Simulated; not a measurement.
Geometry relaxation of PHS

The run: geometry relaxation of PHS, SMILES P=S. Method and program: RKS PBE0-D4/def2-TZVPP.

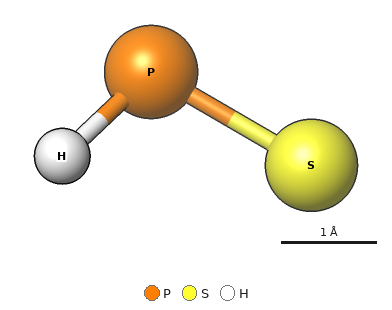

The structure as given in the input (ball-and-stick view, seen at a tilt).

## Input file
```yaml
crystal:
  periodic: [false, false, false]
  atoms:
    - { symbol: P, position_ang: [-0.86755637, 0.40799949, 6.385e-05] }
    - { symbol: S, position_ang: [0.93417228, -0.35582232, -0.00059072] }
    - { symbol: H, position_ang: [-1.71903591, -0.79174717, 0.00998687] }
basis:
  gaussian: { orbitals: def2-TZVPP }
hamiltonian:
  xc: pbe0
  dispersion: d4
relax:
  f_tol: 0.002
  max_steps: 150
```

Hardware: 2 threads of Oxide Virtual Turin-like (Zen 5), 32 GiB of memory available, shared host.

Launch command:
```bash
dft run input.yaml --threads 2 --pin off --max-ram 5120MiB --backend cpu --events-out ev --progress --plain --runs-dir out
```

## Output
```
The last accepted step is kept in [file] (removed where the run ends without a failure and the disk answers)
Engine: dft, x86_64-unknown-linux-gnu
Functional definition: PBE0
  parameter a = 0.25
  parameter kappa = 0.804
  parameter beta = 0.06672455060314922
  exchange = (1 - a)*pbe_x(kappa = kappa, mu = beta*pi^2/3) + a*exact_x
  correlation = pbe_c(beta = beta)
674 factors; their error is unknown
mean field evaluation 1: about -20132.4876 eV, gradient 1.4e1 eV
mean field evaluation 2: about -20131.2514 eV, gradient 2.5e1 eV
mean field evaluation 4: about -20133.0900 eV, gradient 1.3e0 eV
mean field evaluation 8: about -20133.1041 eV, gradient 2.0e-2 eV
mean field -20133.10413861 eV, -739.8779303859 hartree, gradient 7.0e-5 eV, S^2 0.000000; 0 other end points of the search recorded, 0 dependent functions left out
the calculation of the forces begins
reference -20133.10415910 eV, -739.8779311388 hartree; 16, 16 occupied and 82, 82 virtual orbitals, 674 factors
relax step   1: F+E_penalty+E_count = -20133.14989541 eV  Δ(F+E_penalty+E_count) = +0.000e0 eV  max|allowed force component| = 1.002e0 eV/Å  Δτ_max = 0.0000 Å  (27 SCF iters, accepted)
these checks for a lower state are left out or cut short: starts, cluster_reference, orbital_swaps, neighbouring_geometries, increment
674 factors; their error is unknown
mean field evaluation 16: about -20133.1024 eV, gradient 2.7e0 eV
mean field -20133.12773387 eV, -739.8787974954 hartree, gradient 1.3e-5 eV, S^2 0.000000; 0 other end points of the search recorded, 0 dependent functions left out
the calculation of the forces begins
reference -20133.12775417 eV, -739.8787982414 hartree; 16, 16 occupied and 82, 82 virtual orbitals, 674 factors
relax step   2: F+E_penalty+E_count = -20133.17358973 eV  Δ(F+E_penalty+E_count) = -2.369e-2 eV  max|allowed force component| = 2.954e-1 eV/Å  Δτ_max = 0.0450 Å  (32 SCF iters, accepted)
these checks for a lower state are left out or cut short: starts, cluster_reference, orbital_swaps, neighbouring_geometries, increment
674 factors; their error is unknown
mean field -20133.13141650 eV, -739.8789328297 hartree, gradient 1.2e-5 eV, S^2 0.000000; 0 other end points of the search recorded, 0 dependent functions left out
the calculation of the forces begins
reference -20133.13143688 eV, -739.8789335786 hartree; 16, 16 occupied and 82, 82 virtual orbitals, 674 factors
relax step   3: F+E_penalty+E_count = -20133.17723425 eV  Δ(F+E_penalty+E_count) = -3.645e-3 eV  max|allowed force component| = 6.591e-2 eV/Å  Δτ_max = 0.0185 Å  (32 SCF iters, accepted)
these checks for a lower state are left out or cut short: starts, cluster_reference, orbital_swaps, neighbouring_geometries, increment
674 factors; their error is unknown
mean field evaluation 32: about -20133.1202 eV, gradient 3.4e-1 eV
mean field -20133.13163530 eV, -739.8789408704 hartree, gradient 1.2e-5 eV, S^2 0.000000; 0 other end points of the search recorded, 0 dependent functions left out
the calculation of the forces begins
reference -20133.13165566 eV, -739.8789416189 hartree; 16, 16 occupied and 82, 82 virtual orbitals, 674 factors
relax step   4: F+E_penalty+E_count = -20133.17745707 eV  Δ(F+E_penalty+E_count) = -2.228e-4 eV  max|allowed force component| = 1.997e-2 eV/Å  Δτ_max = 0.0041 Å  (32 SCF iters, accepted)
these checks for a lower state are left out or cut short: starts, cluster_reference, orbital_swaps, neighbouring_geometries, increment
674 factors; their error is unknown
mean field -20133.13164938 eV, -739.8789413880 hartree, gradient 1.3e-5 eV, S^2 0.000000; 0 other end points of the search recorded, 0 dependent functions left out
the calculation of the forces begins
reference -20133.13166975 eV, -739.8789421364 hartree; 16, 16 occupied and 82, 82 virtual orbitals, 674 factors
relax step   5: F+E_penalty+E_count = -20133.17747156 eV  Δ(F+E_penalty+E_count) = -1.449e-5 eV  max|allowed force component| = 1.140e-4 eV/Å  Δτ_max = 0.0011 Å  (23 SCF iters, accepted)
```

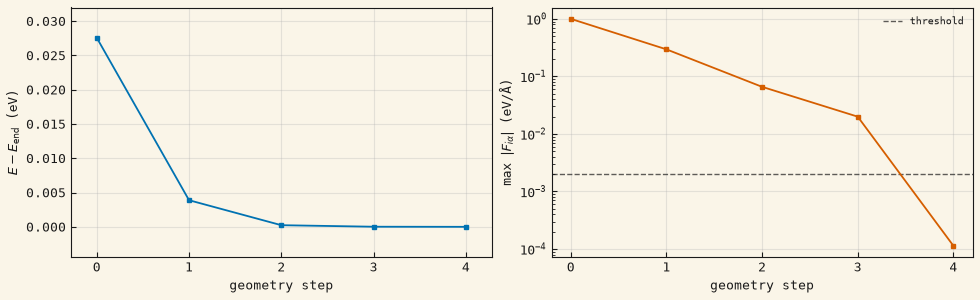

Progress of the relaxation, step by step (the first geometry is step 0 here and step 1 in the log).

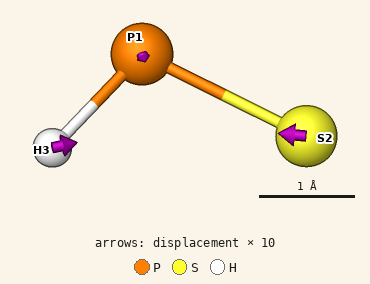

The starting structure with the displacements as pink arrows, magnified 10 times (ball-and-stick view, seen at a tilt). The two geometries are laid on each other by the best rigid fit. Over 4 geometry steps the energy falls by 0.028 eV. The largest force component goes from 1 to 0.00011 eV/Å. S2 moves most after the best rigid fit: 0.031 Å. By element the largest moves are S 0.031 Å, H 0.028 Å, P 0.010 Å. Among the contacts that change: P1–S2 1.957 → 1.921 Å, P1–H3 1.471 → 1.443 Å. (Atoms are counted from 1 in the order of the input.)

```
674 factors; their error is unknown
mean field -20133.13164938 eV, -739.8789413880 hartree, gradient 1.3e-5 eV, S^2 0.000000; 1 other end points of the search recorded, 0 dependent functions left out
the calculation of the forces begins
reference -20133.13166975 eV, -739.8789421364 hartree; 16, 16 occupied and 82, 82 virtual orbitals, 674 factors
Total energy: -20133.17749193 eV, -739.8806260705 hartree
Atom 0 at    -0.863212     0.398486     0.000110 Å, force    -0.000049     0.000086    -0.000000 eV/Å
Atom 1 at     0.903299    -0.355907    -0.000498 Å, force     0.000114    -0.000031    -0.000000 eV/Å
Atom 2 at    -1.692506    -0.782149     0.009849 Å, force    -0.000065    -0.000055     0.000001 eV/Å
Dipole moment:    -0.286798    -0.008102     0.000903 e Å
```

## Trajectory as extended XYZ (Å, eV, eV/Å), 5 frames, from step=1 to step=5
```
3
Properties=species:S:1:pos:R:3:forces:R:3 step=1 energy=-20133.14989
P    -0.8676    0.4080    0.0001    0.6554  -0.7515   0.0027
S     0.9342   -0.3558   -0.0006   -1.0016   0.3730   0.0007
H    -1.7190   -0.7917    0.0100    0.3462   0.3786  -0.0034
3
Properties=species:S:1:pos:R:3:forces:R:3 step=2 energy=-20133.17359
P    -0.8615    0.4101    0.0000   -0.2937  -0.1722   0.0019
S     0.8895   -0.3610   -0.0004    0.2954  -0.0330  -0.0007
H    -1.6804   -0.7887    0.0099   -0.0017   0.2051  -0.0013
3
Properties=species:S:1:pos:R:3:forces:R:3 step=3 energy=-20133.17723
P    -0.8608    0.3957    0.0001   -0.0659   0.0326   0.0000
S     0.9060   -0.3534   -0.0005    0.0262  -0.0360   0.0001
H    -1.6977   -0.7818    0.0099    0.0397   0.0034  -0.0001
3
Properties=species:S:1:pos:R:3:forces:R:3 step=4 energy=-20133.17746
P    -0.8626    0.3983    0.0001   -0.0200  -0.0066   0.0001
S     0.9038   -0.3555   -0.0005    0.0064  -0.0059   0.0000
H    -1.6936   -0.7824    0.0099    0.0135   0.0125  -0.0001
3
Properties=species:S:1:pos:R:3:forces:R:3 step=5 energy=-20133.17747
P    -0.8632    0.3985    0.0001    0.0000   0.0001   0.0000
S     0.9033   -0.3559   -0.0005    0.0001   0.0000   0.0000
H    -1.6925   -0.7821    0.0098   -0.0001  -0.0001   0.0000
```

## Key numbers

| quantity | value |
| --- | --- |
| outcome | converged |
| total energy | −20133.1775 eV |
| mean-field energy | −20133.1317 eV |
| SCF solution under orbital rotations | stable |
| largest force (length of the vector) at the end | under 0.001 eV/Å |
| wall time | 4 s (CPU time 7 s) |
| peak memory | 0.16 GiB |
